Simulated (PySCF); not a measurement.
# C₂H₂CoF₂N₂: ligand-field states, spin distribution

Wanted: ligand-field states, spin distribution for C₂H₂CoF₂N₂.

Computed with PySCF 2.14.0 and routines of our own; the level stands in each step. Atoms count from 0.

### Step 1. The starting structure

9 atoms, charge 0, states of the metal's open shell are computed; geometry from: model geometry, bond lengths from ionic radii.

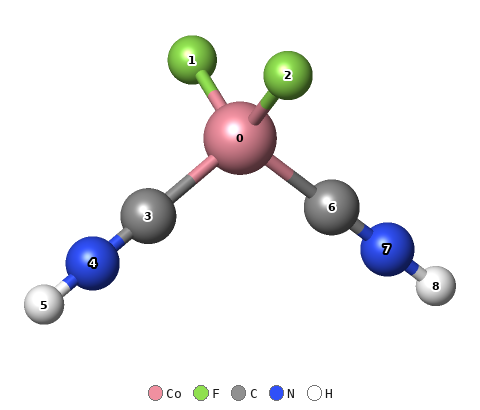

The starting geometry (cobalt pink, fluorine green, carbon grey, nitrogen blue, hydrogen white); sticks join atoms by distance alone.

### Step 2. Ligand-field states: state-averaged CASSCF

The job: settings as JSON, then the geometry in Å.

```
{"job": {"kind": "lf", "basis": {"metal": "x2c-TZVPall", "ligand": "x2c-SVPall"}, "nevpt": true}, "charge": 0, "metal": "Co", "open_shell": "d7"}
Co     0.000000     0.000000     0.000000
F      1.056551     1.056551     1.056551
F     -1.056551    -1.056551     1.056551
C     -1.102739     1.102739    -1.102739
N     -1.772465     1.772465    -1.772466
H     -2.355589     2.355589    -2.355590
C      1.102739    -1.102739    -1.102739
N      1.772465    -1.772465    -1.772466
H      2.355589    -2.355589    -2.355590
```

Level: state-averaged CASSCF of the metal d shell, SC-NEVPT2 on the averaged canonical orbitals, state-interaction spin-orbit coupling.

Command:

```console
$ OMP_NUM_THREADS=1 python lf_run.py task.json out
```

The driver reads the jobs from task.json and runs them one after another.

Log:

```text
basis functions 142, electrons 73, active (7e, 5o)
stage 1: DIIS on the effective Fock matrix, level shift 0.30
cycle   1  E = -1769.4405267228  dE = -1.769e+03  max|g| = 2.934e+00
cycle   2  E = -1772.9942705819  dE = -3.554e+00  max|g| = 2.041e+00
cycle   3  E = -1770.8532897038  dE =  2.141e+00  max|g| = 3.219e+00
cycle   4  E = -1775.7764281837  dE = -4.923e+00  max|g| = 4.849e-01
cycle   5  E = -1776.2810906465  dE = -5.047e-01  max|g| = 2.356e-01
cycle   6  E = -1776.3420305375  dE = -6.094e-02  max|g| = 1.317e-01
cycle   7  E = -1776.3638424083  dE = -2.181e-02  max|g| = 4.913e-02
cycle   8  E = -1776.3668214962  dE = -2.979e-03  max|g| = 5.227e-02
cycle   9  E = -1776.3663883315  dE =  4.332e-04  max|g| = 5.516e-02
cycle  10  E = -1776.3700623878  dE = -3.674e-03  max|g| = 3.405e-02
cycle  11  E = -1776.3712780076  dE = -1.216e-03  max|g| = 1.321e-02
cycle  12  E = -1776.3711326315  dE =  1.454e-04  max|g| = 1.805e-02
cycle  13  E = -1776.3709617095  dE =  1.709e-04  max|g| = 2.061e-02
cycle  14  E = -1776.3705893202  dE =  3.724e-04  max|g| = 2.650e-02
cycle  15  E = -1776.3698335288  dE =  7.558e-04  max|g| = 3.559e-02
stage 2: quasi-Newton rotations from the point of smallest gradient
cycle  17  E = -1776.3715402446  dE = -2.622e-04  max|g| = 3.354e-03
cycle  18  E = -1776.3715512452  dE = -1.100e-05  max|g| = 3.585e-03
cycle  19  E = -1776.3715596973  dE = -8.452e-06  max|g| = 5.822e-04
cycle  20  E = -1776.3715599280  dE = -2.307e-07  max|g| = 4.102e-04
cycle  21  E = -1776.3715600507  dE = -1.228e-07  max|g| = 7.146e-05
cycle  22  E = -1776.3715600579  dE = -7.142e-09  max|g| = 3.724e-05
cycle  23  E = -1776.3715600596  dE = -1.690e-09  max|g| = 1.916e-05
cycle  24  E = -1776.3715600599  dE = -3.320e-10  max|g| = 6.227e-06
converged average energy = -1776.3715600599

 mult deg   label        CASSCF/cm-1   NEVPT2/cm-1
   4   1   4A2                 0.0           0.0
   4   1   4B1              4785.1        5987.1
   4   1   4A1              5761.0        7769.0
   4   1   4B2              6047.9        8125.6
   4   1   4B1              8567.4       11452.2
   4   1   4A2             11042.2       14760.9
   2   1   2B2             18283.2       15735.3
   2   1   2A1             19457.7       17170.5
   2   1   2A2             19064.7       17375.2
   4   1   4B2             14021.7       18973.2
   2   1   2A2             20752.3       19188.7
   4   1   4B2             21286.0       19743.8
   2   1   2B1             20902.2       19768.6
   2   1   2B2             23415.9       22691.6
   2   1   2A1             22533.4       23041.0
   2   1   2B1             23607.4       23241.1
   2   1   2B1             26638.0       24609.8
   2   1   2A1             24341.1       24776.0
   4   1   4A2             25176.8       25124.9
   2   1   2A2             27662.2       26789.8
   2   1   2B2             27373.9       27249.4
   2   1   2B2             28386.4       27624.8
   2   1   2B1             28544.7       28405.9
   2   1   2A1             28524.0       28521.7
   2   1   2A2             29109.0       28629.7
   4   1   4B1             28091.4       28672.3
   2   1   2A1             29731.1       28902.0
   2   1   2B1             30894.1       31312.2
   2   1   2B2             31473.1       31771.6
   2   1   2A2             31569.3       32129.1
   2   1   2A2             33253.8       34556.0
   2   1   2B2             34143.3       34997.7
   2   1   2B1             34301.1       35040.7
   2   1   2B2             34609.6       36301.1
   2   1   2A1             36146.8       38043.1
   2   1   2A1             36819.5       38206.5
   2   1   2B1             37061.1       38707.7
   2   1   2A2             39089.1       41283.1
   2   1   2A2             45673.9       42436.8
   2   1   2B2             46298.6       43030.9
   2   1   2B1             47452.1       44150.7
   2   1   2A1             47755.8       45086.9
   2   1   2B2             48911.1       46327.4
   2   1   2A2             49029.3       46355.0
   2   1   2B1             49374.2       47430.0
   2   1   2A1             67839.3       60385.9
   2   1   2B1             70066.6       63574.4
   2   1   2A2             70789.3       64340.7
   2   1   2A1             73485.3       67156.4
   2   1   2B2             74289.8       68780.5

spin-orbit levels / cm-1
      0.00  x2  4A2 0.99
     26.64  x2  4A2 0.99
   5926.80  x2  4B1 0.94 4A1 0.05
   6020.04  x2  4B1 0.98
   7834.92  x2  4A1 0.98
   7925.63  x2  4A1 0.94 4B1 0.05
   8096.62  x2  4B2 0.96
   8170.62  x2  4B2 0.99
  11536.17  x2  4B1 0.99
  11547.85  x2  4B1 0.97
  14766.40  x2  4A2 0.97
  14818.20  x2  4A2 0.97
  15812.81  x2  2B2 0.97
  17206.86  x2  2A1 0.96
  17422.78  x2  2A2 0.98
  18963.17  x2  4B2 0.72 2A2 0.23
  19056.52  x2  4B2 0.94
  19301.69  x2  2A2 0.58 4B2 0.26 4B2 0.14
  19682.45  x2  4B2 0.68 2B1 0.25
  19853.18  x2  4B2 0.84 2A2 0.11 2B1 0.04
  19995.77  x2  2B1 0.63 4B2 0.30
  22727.90  x2  2B2 0.92 2B1 0.04
  23191.34  x2  2A1 0.84 2B1 0.10 2B2 0.04
  23365.12  x2  2B1 0.85 2A1 0.12
  24455.27  x2  2B1 0.65 4A2 0.16 2A1 0.16
  24887.52  x2  2A1 0.79 4A2 0.11 2B1 0.08
  25142.21  x2  4A2 0.96
  25347.60  x2  4A2 0.71 2B1 0.23
  26668.65  x2  2A2 0.82 2B2 0.06 2B2 0.06
  27334.23  x2  2B2 0.84 2B2 0.07
```

Wall time 18 s (1 thread of Arm Neoverse N1, shared host); peak memory 0.32 GiB.

In short:

| quantity | value |
| --- | --- |
| spin-orbit constant ζ | 495 cm⁻¹ |

Powder susceptibility:

| T (K) | χT (cm³ K/mol) | μ(eff) |
| --- | --- | --- |
| 2 | 1.454 | 3.41 |
| 5 | 1.589 | 3.56 |
| 10 | 1.794 | 3.79 |
| 20 | 2.023 | 4.02 |
| 30 | 2.107 | 4.11 |
| 50 | 2.162 | 4.16 |
| 75 | 2.183 | 4.18 |
| 100 | 2.193 | 4.19 |
| 150 | 2.206 | 4.20 |
| 200 | 2.218 | 4.21 |
| 250 | 2.229 | 4.22 |
| 300 | 2.240 | 4.23 |

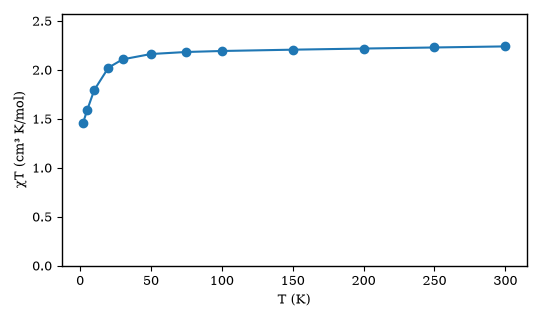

χT against temperature.

Orbitals, density, ELF and potential are computed afterwards from the orbital file.

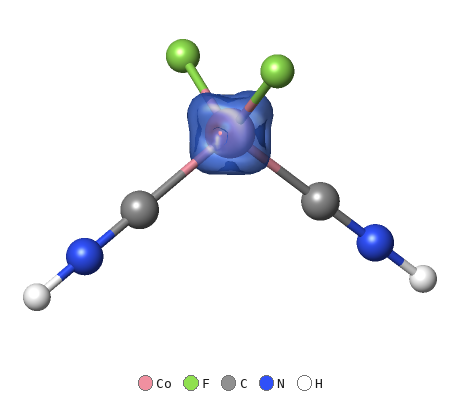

Spin density at ±0.4 e/Å³ (alpha excess blue, beta excess red).

In these pictures sticks join atoms by distance alone, so bonds to metals can be missing or extra.

### Step 3. Spin distribution: unrestricted DFT, spin states

The job, as its differences from that of step 2:

```diff
@@ -1,2 +1,2 @@
-{"job": {"kind": "lf", "basis": {"metal": "x2c-TZVPall", "ligand": "x2c-SVPall"}, "nevpt": true}, "charge": 0, "metal": "Co", "open_shell": "d7"}
+{"job": {"kind": "spin", "xc": "PBE0"}, "charge": 0, "metal": "Co", "open_shell": "d7"}
 Co     0.000000     0.000000     0.000000
```

Level: unrestricted DFT energies of the spin multiplicities at one geometry, beside CASSCF and NEVPT2 of the metal shell.

Log:

```text
multiplicity 4
final grid: 91648 points
cycle   1  E = -1779.2186680455  dE = -5.834e-02  |g| = 1.847e-01  |ddm| = 6.157e-01
cycle   2  E = -1779.2019144018  dE =  1.675e-02  |g| = 3.017e-01  |ddm| = 4.466e-01
cycle   3  E = -1779.2325849714  dE = -3.067e-02  |g| = 4.227e-02  |ddm| = 2.193e-01
cycle   4  E = -1779.2328796261  dE = -2.947e-04  |g| = 3.392e-02  |ddm| = 3.297e-02
cycle   5  E = -1779.2331553281  dE = -2.757e-04  |g| = 1.741e-02  |ddm| = 2.640e-02
cycle   6  E = -1779.2332594702  dE = -1.041e-04  |g| = 8.150e-03  |ddm| = 1.507e-02
cycle   7  E = -1779.2333006822  dE = -4.121e-05  |g| = 2.499e-03  |ddm| = 8.995e-03
cycle   8  E = -1779.2333097545  dE = -9.072e-06  |g| = 9.609e-04  |ddm| = 5.578e-03
cycle   9  E = -1779.2333121847  dE = -2.430e-06  |g| = 4.008e-04  |ddm| = 3.130e-03
cycle  10  E = -1779.2333128174  dE = -6.327e-07  |g| = 2.031e-04  |ddm| = 1.900e-03
converged SCF energy = -1779.2333128174
multiplicity 2
final grid: 91648 points
cycle   1  E = -1779.1486637532  dE = -6.489e-02  |g| = 2.468e-01  |ddm| = 6.787e-01
cycle   2  E = -1779.0753505008  dE =  7.331e-02  |g| = 5.581e-01  |ddm| = 6.045e-01
cycle   3  E = -1779.1589527570  dE = -8.360e-02  |g| = 2.464e-01  |ddm| = 3.408e-01
cycle   4  E = -1779.1734459125  dE = -1.449e-02  |g| = 2.618e-02  |ddm| = 1.184e-01
cycle   5  E = -1779.1736479018  dE = -2.020e-04  |g| = 1.405e-02  |ddm| = 2.384e-02
cycle   6  E = -1779.1737474606  dE = -9.956e-05  |g| = 6.592e-03  |ddm| = 1.322e-02
cycle   7  E = -1779.1738004437  dE = -5.298e-05  |g| = 3.223e-03  |ddm| = 1.035e-02
cycle   8  E = -1779.1738470418  dE = -4.660e-05  |g| = 2.453e-03  |ddm| = 1.103e-02
cycle   9  E = -1779.1738758537  dE = -2.881e-05  |g| = 2.558e-03  |ddm| = 6.551e-03
cycle  10  E = -1779.1738130159  dE =  6.284e-05  |g| = 2.467e-03  |ddm| = 1.518e-02
cycle  11  E = -1779.1737126259  dE =  1.004e-04  |g| = 1.622e-03  |ddm| = 3.980e-02
cycle  12  E = -1779.1736933951  dE =  1.923e-05  |g| = 5.727e-04  |ddm| = 2.469e-02
cycle  13  E = -1779.1736930475  dE =  3.476e-07  |g| = 4.566e-04  |ddm| = 4.370e-03
converged SCF energy = -1779.1736930475
```

It took 43 s on 1 thread of Arm Neoverse N1, shared host; peak memory 0.6 GiB.

### Step 4. Spin distribution: unrestricted DFT, spin states

The job, as its differences from that of step 3:

```diff
@@ -1,2 +1,2 @@
-{"job": {"kind": "spin", "xc": "PBE0"}, "charge": 0, "metal": "Co", "open_shell": "d7"}
+{"job": {"kind": "spin", "xc": "wB97X"}, "charge": 0, "metal": "Co", "open_shell": "d7"}
 Co     0.000000     0.000000     0.000000
```

Method: unrestricted DFT energies of the spin multiplicities at one geometry, beside CASSCF and NEVPT2 of the metal shell.

Log:

```text
multiplicity 4
final grid: 91648 points
cycle   1  E = -1779.8083669005  dE = -5.902e-02  |g| = 9.945e-02  |ddm| = 5.074e-01
cycle   2  E = -1779.8147246713  dE = -6.358e-03  |g| = 7.372e-02  |ddm| = 1.812e-01
cycle   3  E = -1779.8172890793  dE = -2.564e-03  |g| = 3.388e-02  |ddm| = 6.281e-02
cycle   4  E = -1779.8183922114  dE = -1.103e-03  |g| = 1.592e-02  |ddm| = 6.878e-02
cycle   5  E = -1779.8185925218  dE = -2.003e-04  |g| = 1.046e-02  |ddm| = 2.723e-02
cycle   6  E = -1779.8186679762  dE = -7.545e-05  |g| = 5.087e-03  |ddm| = 1.327e-02
cycle   7  E = -1779.8186947496  dE = -2.677e-05  |g| = 2.507e-03  |ddm| = 8.200e-03
cycle   8  E = -1779.8187049627  dE = -1.021e-05  |g| = 1.311e-03  |ddm| = 3.969e-03
cycle   9  E = -1779.8187144472  dE = -9.485e-06  |g| = 7.127e-04  |ddm| = 5.637e-03
cycle  10  E = -1779.8187182098  dE = -3.763e-06  |g| = 3.255e-04  |ddm| = 4.366e-03
cycle  11  E = -1779.8187188301  dE = -6.203e-07  |g| = 1.548e-04  |ddm| = 1.734e-03
converged SCF energy = -1779.8187188301
multiplicity 2
final grid: 91648 points
cycle   1  E = -1779.7501410395  dE = -6.855e-02  |g| = 1.143e-01  |ddm| = 5.242e-01
cycle   2  E = -1779.7574117448  dE = -7.271e-03  |g| = 1.140e-01  |ddm| = 2.220e-01
cycle   3  E = -1779.7615234998  dE = -4.112e-03  |g| = 6.963e-02  |ddm| = 8.301e-02
cycle   4  E = -1779.7631947460  dE = -1.671e-03  |g| = 3.555e-02  |ddm| = 5.217e-02
cycle   5  E = -1779.7640813351  dE = -8.866e-04  |g| = 6.835e-03  |ddm| = 6.750e-02
cycle   6  E = -1779.7641712078  dE = -8.987e-05  |g| = 3.590e-03  |ddm| = 1.953e-02
cycle   7  E = -1779.7641971593  dE = -2.595e-05  |g| = 2.584e-03  |ddm| = 7.365e-03
cycle   8  E = -1779.7642129701  dE = -1.581e-05  |g| = 1.866e-03  |ddm| = 4.315e-03
cycle   9  E = -1779.7642397416  dE = -2.677e-05  |g| = 1.782e-03  |ddm| = 7.523e-03
cycle  10  E = -1779.7642530539  dE = -1.331e-05  |g| = 1.805e-03  |ddm| = 3.670e-03
cycle  11  E = -1779.7642253480  dE =  2.771e-05  |g| = 1.697e-03  |ddm| = 7.960e-03
cycle  12  E = -1779.7641278537  dE =  9.749e-05  |g| = 1.175e-03  |ddm| = 4.083e-02
cycle  13  E = -1779.7641102803  dE =  1.757e-05  |g| = 5.932e-04  |ddm| = 1.636e-02
cycle  14  E = -1779.7641028830  dE =  7.397e-06  |g| = 4.071e-04  |ddm| = 1.607e-02
cycle  15  E = -1779.7641028794  dE =  3.586e-09  |g| = 1.280e-04  |ddm| = 2.855e-03
converged SCF energy = -1779.7641028794
```

It took 56 s on 1 thread of Arm Neoverse N1, shared host; peak memory 0.61 GiB.

### Step 5. Spin distribution: unrestricted DFT, spin states

The job, as its differences from that of step 4:

```diff
@@ -1,2 +1,2 @@
-{"job": {"kind": "spin", "xc": "wB97X"}, "charge": 0, "metal": "Co", "open_shell": "d7"}
+{"job": {"kind": "spin", "xc": "r2SCAN"}, "charge": 0, "metal": "Co", "open_shell": "d7"}
 Co     0.000000     0.000000     0.000000
```

Level: unrestricted DFT energies of the spin multiplicities at one geometry, beside CASSCF and NEVPT2 of the metal shell.

Log:

```text
multiplicity 4
final grid: 91648 points
cycle   1  E = -1779.5804958716  dE = -1.240e-03  |g| = 4.709e-01  |ddm| = 1.004e+00
cycle   2  E = -1779.2799162766  dE =  3.006e-01  |g| = 1.064e+00  |ddm| = 1.275e+00
cycle   3  E = -1779.6439492097  dE = -3.640e-01  |g| = 3.850e-01  |ddm| = 7.094e-01
cycle   4  E = -1779.6745757241  dE = -3.063e-02  |g| = 1.968e-01  |ddm| = 2.400e-01
cycle   5  E = -1779.6841985619  dE = -9.623e-03  |g| = 6.476e-02  |ddm| = 1.535e-01
cycle   6  E = -1779.6857695817  dE = -1.571e-03  |g| = 1.788e-02  |ddm| = 4.202e-02
cycle   7  E = -1779.6858942151  dE = -1.246e-04  |g| = 6.048e-03  |ddm| = 1.452e-02
cycle   8  E = -1779.6859071139  dE = -1.290e-05  |g| = 1.039e-03  |ddm| = 4.942e-03
cycle   9  E = -1779.6859075769  dE = -4.630e-07  |g| = 3.119e-04  |ddm| = 1.101e-03
converged SCF energy = -1779.6859075769
multiplicity 2
final grid: 91648 points
cycle   1  E = -1779.4015677187  dE =  1.032e-01  |g| = 7.319e-01  |ddm| = 1.174e+00
cycle   2  E = -1778.3075801394  dE =  1.094e+00  |g| = 2.135e+00  |ddm| = 1.647e+00
cycle   3  E = -1778.9461711112  dE = -6.386e-01  |g| = 1.496e+00  |ddm| = 1.475e+00
cycle   4  E = -1779.5959803434  dE = -6.498e-01  |g| = 3.500e-01  |ddm| = 1.303e+00
cycle   5  E = -1779.6284144484  dE = -3.243e-02  |g| = 1.350e-01  |ddm| = 2.605e-01
cycle   6  E = -1779.6361276092  dE = -7.713e-03  |g| = 3.418e-02  |ddm| = 1.057e-01
cycle   7  E = -1779.6366575768  dE = -5.300e-04  |g| = 7.958e-03  |ddm| = 2.987e-02
cycle   8  E = -1779.6367322283  dE = -7.465e-05  |g| = 4.556e-03  |ddm| = 1.559e-02
cycle   9  E = -1779.6367969627  dE = -6.473e-05  |g| = 3.916e-03  |ddm| = 1.932e-02
cycle  10  E = -1779.6368754597  dE = -7.850e-05  |g| = 3.724e-03  |ddm| = 2.342e-02
cycle  11  E = -1779.6368824936  dE = -7.034e-06  |g| = 3.785e-03  |ddm| = 2.197e-03
cycle  12  E = -1779.6369331433  dE = -5.065e-05  |g| = 3.588e-03  |ddm| = 1.547e-02
cycle  13  E = -1779.6372284410  dE = -2.953e-04  |g| = 6.241e-03  |ddm| = 1.666e-01
cycle  14  E = -1779.6372459111  dE = -1.747e-05  |g| = 1.490e-03  |ddm| = 7.100e-03
cycle  15  E = -1779.6372236481  dE =  2.226e-05  |g| = 2.507e-03  |ddm| = 4.556e-02
cycle  16  E = -1779.6372383667  dE = -1.472e-05  |g| = 1.904e-03  |ddm| = 5.736e-02
cycle  17  E = -1779.6372475715  dE = -9.205e-06  |g| = 8.906e-04  |ddm| = 1.250e-02
cycle  18  E = -1779.6372490841  dE = -1.513e-06  |g| = 4.437e-04  |ddm| = 1.405e-02
cycle  19  E = -1779.6372495292  dE = -4.452e-07  |g| = 3.931e-04  |ddm| = 1.809e-03
converged SCF energy = -1779.6372495292
```

Run time: 90 s. Hardware: 1 thread of Arm Neoverse N1, shared host; peak memory 0.42 GiB.

### Step 6. Ligand-field states: state-averaged CASSCF (avg hs)

The job, as its differences from that of step 5:

```diff
@@ -1,2 +1,2 @@
-{"job": {"kind": "spin", "xc": "r2SCAN"}, "charge": 0, "metal": "Co", "open_shell": "d7"}
+{"job": {"kind": "lf", "basis": {"metal": "x2c-TZVPall", "ligand": "x2c-SVPall"}, "nevpt": true, "avg": "hs"}, "charge": 0, "metal": "Co", "open_shell": "d7"}
 Co     0.000000     0.000000     0.000000
```

Method: state-averaged CASSCF of the metal d shell, SC-NEVPT2 on the averaged canonical orbitals, state-interaction spin-orbit coupling.

Log:

```text
basis functions 142, electrons 73, active (7e, 5o)
stage 1: DIIS on the effective Fock matrix, level shift 0.30
cycle   1  E = -1769.4740082917  dE = -1.769e+03  max|g| = 2.934e+00
cycle   2  E = -1773.1114804821  dE = -3.637e+00  max|g| = 2.038e+00
cycle   3  E = -1771.5493818874  dE =  1.562e+00  max|g| = 3.080e+00
cycle   4  E = -1775.8906749557  dE = -4.341e+00  max|g| = 4.170e-01
cycle   5  E = -1776.3556388450  dE = -4.650e-01  max|g| = 2.436e-01
cycle   6  E = -1776.4167744351  dE = -6.114e-02  max|g| = 1.268e-01
cycle   7  E = -1776.4337676285  dE = -1.699e-02  max|g| = 8.962e-02
cycle   8  E = -1776.4455728374  dE = -1.181e-02  max|g| = 2.328e-02
cycle   9  E = -1776.4437160759  dE =  1.857e-03  max|g| = 4.270e-02
cycle  10  E = -1776.4447364515  dE = -1.020e-03  max|g| = 4.206e-02
cycle  11  E = -1776.4464992610  dE = -1.763e-03  max|g| = 2.656e-02
cycle  12  E = -1776.4467526386  dE = -2.534e-04  max|g| = 1.782e-02
cycle  13  E = -1776.4470111685  dE = -2.585e-04  max|g| = 1.285e-02
cycle  14  E = -1776.4469501117  dE =  6.106e-05  max|g| = 1.594e-02
cycle  15  E = -1776.4466155039  dE =  3.346e-04  max|g| = 2.360e-02
cycle  16  E = -1776.4459544265  dE =  6.611e-04  max|g| = 3.397e-02
cycle  17  E = -1776.4441685223  dE =  1.786e-03  max|g| = 5.489e-02
cycle  18  E = -1776.4398142716  dE =  4.354e-03  max|g| = 8.656e-02
stage 2: quasi-Newton rotations from the point of smallest gradient
cycle  20  E = -1776.4472696923  dE = -2.585e-04  max|g| = 8.730e-03
cycle  21  E = -1776.4473105228  dE = -4.083e-05  max|g| = 5.288e-03
cycle  22  E = -1776.4473202950  dE = -9.772e-06  max|g| = 5.241e-04
cycle  23  E = -1776.4473204962  dE = -2.012e-07  max|g| = 3.177e-04
cycle  24  E = -1776.4473205483  dE = -5.210e-08  max|g| = 2.832e-05
cycle  25  E = -1776.4473205507  dE = -2.382e-09  max|g| = 8.796e-06
converged average energy = -1776.4473205507

 mult deg   label        CASSCF/cm-1   NEVPT2/cm-1
   4   1   4A2                 0.0           0.0
   4   1   4B1              4757.7        5752.6
   4   1   4A1              5772.8        7431.2
   4   1   4B2              6052.2        7782.8
   4   1   4B1              8615.5       10981.6
   4   1   4A2             11082.5       14141.6
   2   1   2B2             18614.4       16027.2
   2   1   2A1             19754.1       17411.4
   2   1   2A2             19413.3       17558.9
   4   1   4B2             14115.1       18155.3
   2   1   2A2             21114.5       19320.5
   4   1   4B2             21581.2       19513.3
   2   1   2B1             21260.7       19851.4
   2   1   2B2             23760.9       22669.7
   2   1   2A1             22896.5       22875.1
   2   1   2B1             23868.3       23173.1
   2   1   2B1             27035.6       24513.8
   2   1   2A1             24633.0       24566.0
   4   1   4A2             25484.5       24653.8
   2   1   2A2             28055.5       26524.2
   2   1   2B2             27747.7       27045.4
   2   1   2B2             28779.1       27450.7
   4   1   4B1             28408.8       28085.7
   2   1   2B1             28978.7       28211.7
   2   1   2A1             28958.8       28341.2
   2   1   2A2             29512.7       28510.3
   2   1   2A1             30223.2       28752.1
   2   1   2B1             31279.6       31018.8
   2   1   2B2             31840.3       31442.3
   2   1   2A2             31971.4       31737.6
   2   1   2A2             33622.2       34077.0
   2   1   2B2             34568.2       34460.3
   2   1   2B1             34664.0       34552.5
   2   1   2B2             34960.8       35677.0
   2   1   2A1             36497.1       37416.0
   2   1   2A1             37191.6       37608.7
   2   1   2B1             37480.7       38099.3
   2   1   2A2             39479.6       40564.9
   2   1   2A2             46402.7       42245.4
   2   1   2B2             46985.0       42846.7
   2   1   2B1             48126.4       43951.9
   2   1   2A1             48425.3       44776.8
   2   1   2B2             49537.8       45973.4
   2   1   2A2             49691.3       46042.4
   2   1   2B1             50009.4       46965.5
   2   1   2A1             68867.0       60351.8
   2   1   2B1             71016.9       63312.7
   2   1   2A2             71863.0       64064.1
   2   1   2A1             74509.0       66848.6
   2   1   2B2             75251.5       68311.6

spin-orbit levels / cm-1
      0.00  x2  4A2 0.99
     27.66  x2  4A2 0.99
   5685.88  x2  4B1 0.93 4A1 0.06
   5786.75  x2  4B1 0.98
   7502.71  x2  4A1 0.98
   7601.28  x2  4A1 0.93 4B1 0.05
   7755.78  x2  4B2 0.95
   7831.50  x2  4B2 0.98
  11072.31  x2  4B1 0.99
  11085.88  x2  4B1 0.96
  14154.39  x2  4A2 0.97
  14213.93  x2  4A2 0.99
  16095.27  x2  2B2 0.98
  17438.94  x2  2A1 0.95
  17604.81  x2  2A2 0.97
  18229.97  x2  4B2 0.97
  18267.58  x2  4B2 0.96
  19274.94  x2  2A2 0.53 4B2 0.42
  19510.11  x2  4B2 0.89 2B1 0.06 2A2 0.03
  19711.47  x2  4B2 0.58 2A2 0.37
  20010.60  x2  2B1 0.86 4B2 0.09
  22697.36  x2  2B2 0.90 2B1 0.04 2A1 0.03
  23044.74  x2  2A1 0.89 2B2 0.05 2B1 0.03
  23291.61  x2  2B1 0.91 2A1 0.04
  24240.62  x2  2B1 0.51 4A2 0.34 2A1 0.13
  24640.75  x2  2A1 0.68 4A2 0.29
  24686.50  x2  4A2 0.87 2A1 0.09
  25041.65  x2  4A2 0.44 2B1 0.44 2A1 0.08
  26396.19  x2  2A2 0.82 2B2 0.06 2B2 0.05
  27129.49  x2  2B2 0.84 2B2 0.06
```

Wall time 15 s (1 thread of Arm Neoverse N1, shared host); peak memory 0.38 GiB.

Key values:

| quantity | value |
| --- | --- |
| spin-orbit constant ζ | 500 cm⁻¹ |

Powder susceptibility:

| T (K) | χT (cm³ K/mol) | μ(eff) |
| --- | --- | --- |
| 2 | 1.465 | 3.42 |
| 20 | 2.032 | 4.03 |
| 100 | 2.212 | 4.21 |
| 300 | 2.262 | 4.25 |

(Continued in part 2 of 2.)
